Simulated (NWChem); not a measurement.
Energy and gradient calculation, with input and output: CH₂F₃Si (part 1 of 3)

- system: CH₂F₃Si, multiplicity 2
- method: HF/STO-3G, UHF (NWChem 7.3.0)

The geometry comes from this level: PBE0-D4/def2-TZVP.

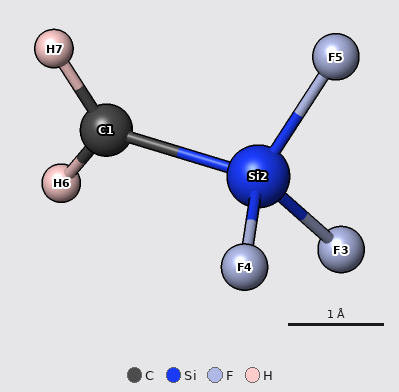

*The input geometry (ball-and-stick view, seen at a tilt; atoms are numbered from 1 in the order of the input).*

Bond lengths as drawn: C–H 1.08 Å, C–Si 1.81 Å and F–Si 1.58 Å.

## Summary

| quantity | value |
| --- | --- |
| outcome | converged |
| total energy | −618.316009 hartree |
| basis functions | 31 |
| largest force | 0.834 eV/Å |
| ⟨S²⟩ | 0.765 |
| SCF solution under orbital rotations | stable |
| dipole moment | 1.46 D |
| hardware | 1 thread of Intel Xeon (Granite Rapids), 192 GiB of memory available, shared host |
| wall time | 2 s |
| peak memory | 0.096 GiB |

## Input
```
start ch2f3si
memory 2200 mb
charge 0

geometry units angstroms noautosym nocenter noautoz
 C    -0.691800    0.401700    0.763500
 Si    0.442900   -0.260900   -0.483500
 F     0.009400    0.178500   -1.934200
 F     0.495400   -1.838000   -0.481100
 F     1.916900    0.241300   -0.236600
 H    -1.731100    0.616200    0.542200
 H    -0.380400    0.593100    1.784100
end

basis spherical bse
 * library STO-3G
end

scf
 doublet
 uhf
 thresh 1e-08
 maxiter 80
end

task scf gradient
```

Launched with:
```bash
nwchem ch2f3si.nw > ch2f3si.out
```

## Log
```
Northwest Computational Chemistry Package (NWChem) 7.3.0
             --------------------------------------------------------

           Job information
           ---------------

    nwchem branch   = 7.3.0
    use scalapack   = T
    input           = ch2f3si.nw
    prefix          = ch2f3si.
    data base       = ./ch2f3si.db
    status          = startup
    nproc           =        1

           Memory information
           ------------------

    heap     =     72089596 doubles =      550.0 Mbytes
    stack    =     72089601 doubles =      550.0 Mbytes
    global   =    144179200 doubles =     1100.0 Mbytes (distinct from heap & stack)
    total    =    288358397 doubles =     2200.0 Mbytes
    verify   = yes
    hardfail = no

           Directory information
           ---------------------

  0 permanent = .
  0 scratch   = .

                                NWChem Input Module
                                -------------------

 Scaling coordinates for geometry "geometry" by  1.889725989
 (inverse scale =  0.529177249)

                             Geometry "geometry" -> ""
                             -------------------------

 Output coordinates in angstroms (scale by  1.889725989 to convert to a.u.)

  No.       Tag          Charge          X              Y              Z
 ---- ---------------- ---------- -------------- -------------- --------------
    1 C                    6.0000    -0.69180000     0.40170000     0.76350000
    2 Si                  14.0000     0.44290000    -0.26090000    -0.48350000
    3 F                    9.0000     0.00940000     0.17850000    -1.93420000
    4 F                    9.0000     0.49540000    -1.83800000    -0.48110000
    5 F                    9.0000     1.91690000     0.24130000    -0.23660000
    6 H                    1.0000    -1.73110000     0.61620000     0.54220000
    7 H                    1.0000    -0.38040000     0.59310000     1.78410000

      Atomic Mass
      -----------

      C                 12.000000
      Si                27.976930
      F                 18.998400
      H                  1.007825

 Effective nuclear repulsion energy (a.u.)     252.9034076323

            Nuclear Dipole moment (a.u.)
            ----------------------------
        X                 Y               Z
 ---------------- ---------------- ----------------
    41.0705487454   -24.1826345033   -44.8409300378

            XYZ format geometry
            -------------------
     7
 geometry
 C                    -0.69180000     0.40170000     0.76350000
 Si                    0.44290000    -0.26090000    -0.48350000
 F                     0.00940000     0.17850000    -1.93420000
 F                     0.49540000    -1.83800000    -0.48110000
 F                     1.91690000     0.24130000    -0.23660000
 H                    -1.73110000     0.61620000     0.54220000
 H                    -0.38040000     0.59310000     1.78410000

 ==============================================================================
                                internuclear distances
 ------------------------------------------------------------------------------
       center one      |      center two      | atomic units |  angstroms
 ------------------------------------------------------------------------------
    2 Si               |   1 C                |     3.42327  |     1.81152
    3 F                |   2 Si               |     2.97926  |     1.57655
    4 F                |   2 Si               |     2.98194  |     1.57798
    5 F                |   2 Si               |     2.97945  |     1.57665
    6 H                |   1 C                |     2.04853  |     1.08403
    7 H                |   1 C                |     2.04861  |     1.08408
 ------------------------------------------------------------------------------
                         number of included internuclear distances:          6
 ==============================================================================

 ==============================================================================
                                 internuclear angles
 ------------------------------------------------------------------------------
        center 1       |       center 2       |       center 3       |  degrees
 ------------------------------------------------------------------------------
    2 Si               |   1 C                |   6 H                |   122.17
    2 Si               |   1 C                |   7 H                |   122.19
    6 H                |   1 C                |   7 H                |   115.64
    1 C                |   2 Si               |   3 F                |   111.05
    1 C                |   2 Si               |   4 F                |   112.67
    1 C                |   2 Si               |   5 F                |   111.18
    3 F                |   2 Si               |   4 F                |   106.80
    3 F                |   2 Si               |   5 F                |   108.20
    4 F                |   2 Si               |   5 F                |   106.68
 ------------------------------------------------------------------------------
                            number of included internuclear angles:          9
 ==============================================================================

 Summary of "ao basis" -> "" (spherical)
 ------------------------------------------------------------------------------
       Tag                 Description            Shells   Functions and Types
 ---------------- ------------------------------  ------  ---------------------
 *                           STO-3G                   on all atoms

                      Basis "ao basis" -> "ao basis" (spherical)
                      -----
  [basis functions not shown]

 Summary of "ao basis" -> "ao basis" (spherical)
 ------------------------------------------------------------------------------
       Tag                 Description            Shells   Functions and Types
 ---------------- ------------------------------  ------  ---------------------
 C                           STO-3G                  3        5   2s1p
 Si                          STO-3G                  5        9   3s2p
 F                           STO-3G                  3        5   2s1p
 H                           STO-3G                  1        1   1s

                                 NWChem SCF Module
                                 -----------------

  ao basis        = "ao basis"
  functions       =    31
  atoms           =     7
  alpha electrons =    25
  beta  electrons =    24
  charge          =   0.00
  wavefunction    = UHF
  input vectors   = atomic
  output vectors  = ./ch2f3si.movecs
  use symmetry    = F
  symmetry adapt  = F

 Summary of "ao basis" -> "ao basis" (spherical)
 ------------------------------------------------------------------------------
       Tag                 Description            Shells   Functions and Types
 ---------------- ------------------------------  ------  ---------------------
 C                           STO-3G                  3        5   2s1p
 Si                          STO-3G                  5        9   3s2p
 F                           STO-3G                  3        5   2s1p
 H                           STO-3G                  1        1   1s

 Forming initial guess at       0.0s

      Superposition of Atomic Density Guess
      -------------------------------------

 Sum of atomic energies:        -617.56668955

      Non-variational initial energy
      ------------------------------

 Total energy =    -617.679151
 1-e energy   =   -1372.900096
 2-e energy   =     502.317537
 HOMO         =       0.028798
 LUMO         =       0.384761

 Starting SCF solution at       0.1s

 ----------------------------------------------
         Quadratically convergent UHF

 Convergence threshold     :          1.000E-08
 Maximum no. of iterations :           80
 Integral*density screening:          1.000E-10
 ----------------------------------------------

              iter       energy          gnorm     gmax       time
             ----- ------------------- --------- --------- --------
                 1     -618.1948074628  7.15D-01  2.19D-01      0.1
                 2     -618.3101032655  1.50D-01  4.40D-02      0.2
                 3     -618.3159132198  1.44D-02  5.80D-03      0.4
                 4     -618.3160087384  6.66D-05  2.33D-05      0.6
                 5     -618.3160087403  3.98D-09  1.35D-09      1.2

       Final UHF  results
       ------------------

         Total SCF energy =   -618.316008740258
      One electron energy =  -1370.648433104308
      Two electron energy =    499.429016731765
 Nuclear repulsion energy =    252.903407632285

                       Sz =      0.5000
                 Sz(Sz+1) =      0.7500
                      S^2 =      0.7649

        Time for solution =      1.1s

          Final alpha eigenvalues
          -----------------------

              1
    1  -68.1106
    2  -25.8402
    3  -25.8400
    4  -25.8393
    5  -10.9893
    6   -6.0864
    7   -4.1135
    8   -4.1134
    9   -4.1111
   10   -1.4887
   11   -1.4502
   12   -1.4497
   13   -0.9260
   14   -0.6507
   15   -0.5693
   16   -0.5569
   17   -0.5443
   18   -0.5216
   19   -0.4543
   20   -0.4524
   21   -0.4417
   22   -0.4270
   23   -0.4266
   24   -0.4076
   25   -0.3717
   26    0.4595
   27    0.5247
   28    0.5691
   29    0.5955
   30    0.7190
   31    0.7822

          Final beta eigenvalues
          ----------------------

              1
    1  -68.1114
    2  -25.8402
    3  -25.8400
    4  -25.8389
    5  -10.9587
    6   -6.0878
    7   -4.1141
    8   -4.1141
    9   -4.1137
   10   -1.4882
   11   -1.4504
   12   -1.4480
   13   -0.8189
   14   -0.6440
   15   -0.5584
   16   -0.5502
   17   -0.5361
   18   -0.5160
   19   -0.4533
   20   -0.4532
   21   -0.4406
   22   -0.4249
   23   -0.4241
   24   -0.3829
   25    0.2728
   26    0.4858
   27    0.5217
   28    0.6015
   29    0.6226
   30    0.7554
   31    0.8080

                    UHF Final Alpha Molecular Orbital Analysis
                    ------------------------------------------

 Vector   10  Occ=1.000000D+00  E=-1.488696D+00
              MO Center=  7.7D-01, -4.7D-01, -8.5D-01, r^2= 2.2D+00
   Bfn.  Coefficient  Atom+Function         Bfn.  Coefficient  Atom+Function
  ----- ------------  ---------------      ----- ------------  ---------------
    21      0.532063  4 F  s                 16      0.520664  3 F  s
    26      0.521600  5 F  s                 11      0.191635  2 Si s

 Vector   11  Occ=1.000000D+00  E=-1.450180D+00
              MO Center=  8.8D-01,  1.7D-01, -1.1D+00, r^2= 1.8D+00
   Bfn.  Coefficient  Atom+Function         Bfn.  Coefficient  Atom+Function
  ----- ------------  ---------------      ----- ------------  ---------------
    16      0.707795  3 F  s                 26     -0.674548  5 F  s
    15     -0.185430  3 F  s                 25      0.176717  5 F  s

 Vector   12  Occ=1.000000D+00  E=-1.449686D+00
              MO Center=  6.8D-01, -1.1D+00, -6.4D-01, r^2= 1.8D+00
   Bfn.  Coefficient  Atom+Function         Bfn.  Coefficient  Atom+Function
  ----- ------------  ---------------      ----- ------------  ---------------
    21      0.794302  4 F  s                 26     -0.432405  5 F  s
    16     -0.376709  3 F  s                 20     -0.207960  4 F  s

 Vector   13  Occ=1.000000D+00  E=-9.260325D-01
              MO Center= -6.7D-01,  3.8D-01,  7.3D-01, r^2= 1.2D+00
   Bfn.  Coefficient  Atom+Function         Bfn.  Coefficient  Atom+Function
  ----- ------------  ---------------      ----- ------------  ---------------
     2      0.719363  1 C  s                  1     -0.232869  1 C  s
    30      0.185579  6 H  s                 31      0.185590  7 H  s
    11      0.159656  2 Si s

 Vector   14  Occ=1.000000D+00  E=-6.507389D-01
              MO Center=  3.8D-01, -2.3D-01, -4.2D-01, r^2= 3.1D+00
   Bfn.  Coefficient  Atom+Function         Bfn.  Coefficient  Atom+Function
  ----- ------------  ---------------      ----- ------------  ---------------
    11      0.574972  2 Si s                 23      0.326660  4 F  py
    27     -0.300282  5 F  px                19      0.294563  3 F  pz
    16     -0.261855  3 F  s                 21     -0.262611  4 F  s
    26     -0.261956  5 F  s                  7     -0.215507  2 Si s
     5     -0.172058  1 C  pz                 3      0.156642  1 C  px

 Vector   15  Occ=1.000000D+00  E=-5.693478D-01
              MO Center= -3.3D-01,  2.5D-01,  3.6D-01, r^2= 2.9D+00
   Bfn.  Coefficient  Atom+Function         Bfn.  Coefficient  Atom+Function
  ----- ------------  ---------------      ----- ------------  ---------------
     3      0.352150  1 C  px                 5      0.326109  1 C  pz
    31      0.320408  7 H  s                 30     -0.318638  6 H  s
    19     -0.230440  3 F  pz                27     -0.202879  5 F  px
    12      0.184697  2 Si px                14      0.166761  2 Si pz
    22      0.164291  4 F  px                24      0.150290  4 F  pz

 Vector   16  Occ=1.000000D+00  E=-5.569225D-01
              MO Center=  3.6D-01, -2.2D-01, -4.0D-01, r^2= 3.0D+00
   Bfn.  Coefficient  Atom+Function         Bfn.  Coefficient  Atom+Function
  ----- ------------  ---------------      ----- ------------  ---------------
    17      0.320238  3 F  px                29     -0.314850  5 F  pz
    24     -0.275639  4 F  pz                14     -0.274259  2 Si pz
    28     -0.249561  5 F  py                12      0.247201  2 Si px
    18     -0.240458  3 F  py                22      0.236723  4 F  px
     5      0.216030  1 C  pz                 3     -0.200954  1 C  px

 Vector   17  Occ=1.000000D+00  E=-5.443253D-01
              MO Center=  6.8D-01, -4.8D-01, -7.3D-01, r^2= 2.5D+00
   Bfn.  Coefficient  Atom+Function         Bfn.  Coefficient  Atom+Function
  ----- ------------  ---------------      ----- ------------  ---------------
    23      0.426925  4 F  py                13     -0.367319  2 Si py
    27      0.307519  5 F  px                18     -0.290567  3 F  py
    28     -0.253874  5 F  py                17     -0.248850  3 F  px
    19     -0.241059  3 F  pz                21     -0.230727  4 F  s
    29      0.214989  5 F  pz                 4     -0.165905  1 C  py

 Vector   18  Occ=1.000000D+00  E=-5.215533D-01
              MO Center=  2.6D-01, -1.8D-01, -2.8D-01, r^2= 3.5D+00
   Bfn.  Coefficient  Atom+Function         Bfn.  Coefficient  Atom+Function
  ----- ------------  ---------------      ----- ------------  ---------------
    22     -0.329503  4 F  px                19      0.305485  3 F  pz
    24     -0.298275  4 F  pz                27      0.267646  5 F  px
    28      0.262525  5 F  py                 3      0.245600  1 C  px
    30     -0.238709  6 H  s                 31      0.238500  7 H  s
    18     -0.234649  3 F  py                12     -0.227673  2 Si px

 Vector   19  Occ=1.000000D+00  E=-4.543040D-01
              MO Center=  7.1D-01, -8.7D-01, -7.1D-01, r^2= 2.3D+00
   Bfn.  Coefficient  Atom+Function         Bfn.  Coefficient  Atom+Function
  ----- ------------  ---------------      ----- ------------  ---------------
    24      0.548489  4 F  pz                22     -0.473022  4 F  px
    29     -0.474170  5 F  pz                17      0.430023  3 F  px

 Vector   20  Occ=1.000000D+00  E=-4.523552D-01
              MO Center=  8.8D-01,  5.5D-02, -1.0D+00, r^2= 2.2D+00
   Bfn.  Coefficient  Atom+Function         Bfn.  Coefficient  Atom+Function
  ----- ------------  ---------------      ----- ------------  ---------------
    28      0.439477  5 F  py                18     -0.433243  3 F  py
    17      0.410505  3 F  px                29      0.397600  5 F  pz
    19     -0.339171  3 F  pz                27     -0.296786  5 F  px
    22     -0.224751  4 F  px                24     -0.158235  4 F  pz
```
